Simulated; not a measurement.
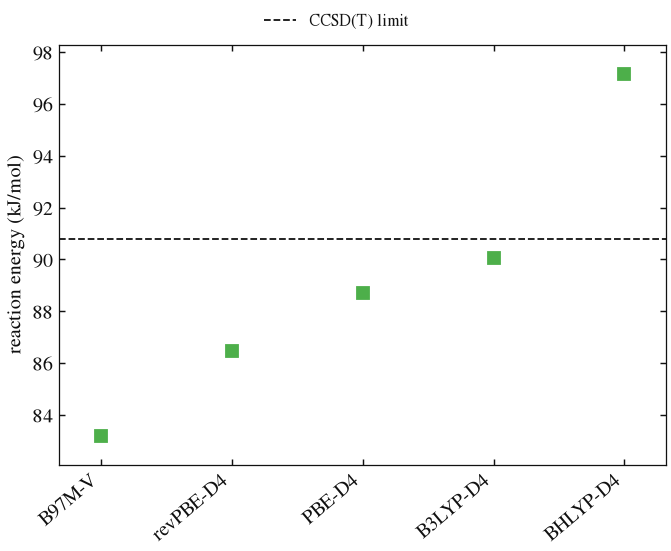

Electronic reaction energy of CH₃BrOSn (C[O][Sn][Br]) [singlet] + H₂O (O) → CH₄O₂Sn (C[O][Sn][OH]) [singlet] + HBr (Br) (SMILES in brackets) at several levels (functionals in def2-TZVPP unless a basis is named), isolated molecules at PBE0-D4 triple-zeta geometries, minima by their frequencies, no zero-point or thermal terms. The line is frozen-core CCSD(T) at the basis limit (MP2 extrapolated from triple and quadruple zeta, plus CCSD(T) less MP2 in a smaller set). Core potentials past Kr. The limit lies 8.1 kJ/mol from CCSD(T)/def2-TZVPP, so the line itself is uncertain by a part of that.

### What do zero-point energy and temperature add?

Zero-point change −9.2 kJ/mol; at 298.15 K and 1 bar the CCSD(T) limit plus thermal terms gives an enthalpy of reaction of 80.7 and a free energy of 81.1 kJ/mol (harmonic PBE0-D4 modes, ideal gas).

### Give the values.

| level | kJ/mol | less CCSD(T) limit |
| --- | --- | --- |
| B97M-V | 83.2 | −7.6 |
| revPBE-D4 | 86.5 | −4.3 |
| PBE-D4 | 88.7 | −2.1 |
| B3LYP-D4 | 90.0 | −0.8 |
| BHLYP-D4 | 97.2 | 6.4 |
| CCSD(T) limit | 90.8 | 0.0 |

Known limits of this run: no scalar relativity up to krypton; outer-core shells are correlated without core-valence functions, which makes the correlated values less sure; spin-orbit coupling is left out, and with Sn it can shift these values; one conformer of each flexible molecule.
